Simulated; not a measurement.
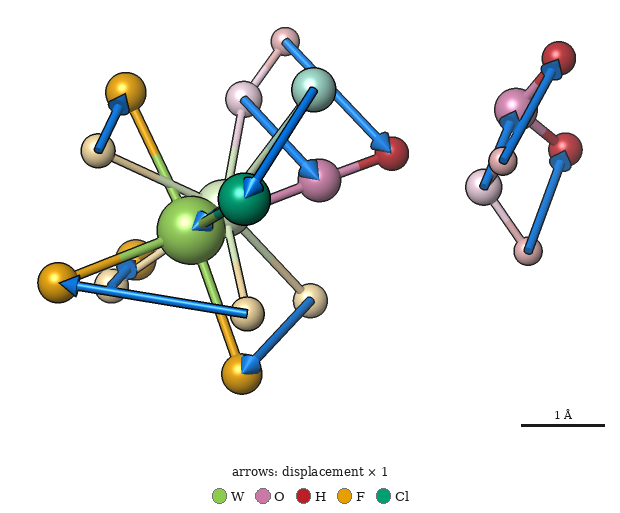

A relaxation of WH3O2ClF4. The starting structure is drawn faded, the final one solid; blue arrows show the displacements, at their true length. The two geometries are superimposed by the best rigid fit.

A ball-and-stick model, seen at a tilt.

The run was meant to prepare an end point of a later path (reaction) calculation, from a guessed geometry; whether the relaxed structure still is that end point isn't judged here.

These are results of RHF/def2-SVP, not measurements.

Input file:
```yaml
crystal:
  periodic: [false, false, false]
  atoms:
    - { symbol: W, position_ang: [0.133543, 0.358508, -0.406431] }
    - { symbol: O, position_ang: [0.454508, -0.418993, 2.6329] }
    - { symbol: H, position_ang: [-0.224944, -0.919079, 3.07193] }
    - { symbol: O, position_ang: [1.77677, -0.385542, -0.330782] }
    - { symbol: H, position_ang: [2.578706, -0.66591, 0.115093] }
    - { symbol: F, position_ang: [0.526337, 1.642312, -1.676361] }
    - { symbol: F, position_ang: [-1.493458, 1.091658, 0.052936] }
    - { symbol: F, position_ang: [-0.570642, -1.186179, 0.323619] }
    - { symbol: F, position_ang: [-0.47729, -0.424026, -1.966426] }
    - { symbol: Cl, position_ang: [0.979749, 2.024048, 1.072999] }
    - { symbol: H, position_ang: [0.461321, 0.449104, 3.062322] }
basis:
  gaussian: { orbitals: def2-SVP }
hamiltonian:
  xc: hf
relax:
  f_tol: 0.03
  max_steps: 50
```

Run as
```bash
dft run input.yaml --threads 4 --pin off --max-ram 5120MiB --backend cpu --events-out ev --progress --plain --runs-dir out
```

> Describe the change and its energy.

Over 28 accepted moves (31 points after the start) the energy falls by 0.834 eV. Largest force component: 1.2 eV/Å at the start, 0.012 eV/Å at the end. The line search rejected the trial steps at points 16, 19, 22 of the run, counted from 0. The largest move after the best rigid fit is that of F7, 2.33 Å. Largest moves by element: F 2.33 Å, H 2.14 Å, Cl 1.84 Å, O 1.62 Å, W 0.58 Å. Some distances before and after: W1–O2 3.154 → 4.399 Å, W1–Cl10 2.383 → 2.316 Å, W1–O4 1.805 → 1.775 Å, O2–H11 0.969 → 0.947 Å. Bond angles that change, for instance: F8–W1–Cl10 118.3° → 91.4°, W1–O4–H5 154.2° → 176.1°, O4–W1–F7 163.2° → 179.6°.

Limits of the set-up: the start holds two separate molecules, 2.6 Å apart at their closest, whose relative position is a soft coordinate and is computed without a dispersion correction; Hartree-Fock leaves out electron correlation.

Cost: the run behind this (11 atoms in its input) needed 66 s on 4 threads of Arm Neoverse V2, with a peak memory of 0.45 GiB. The host was shared, and the program was a development build.
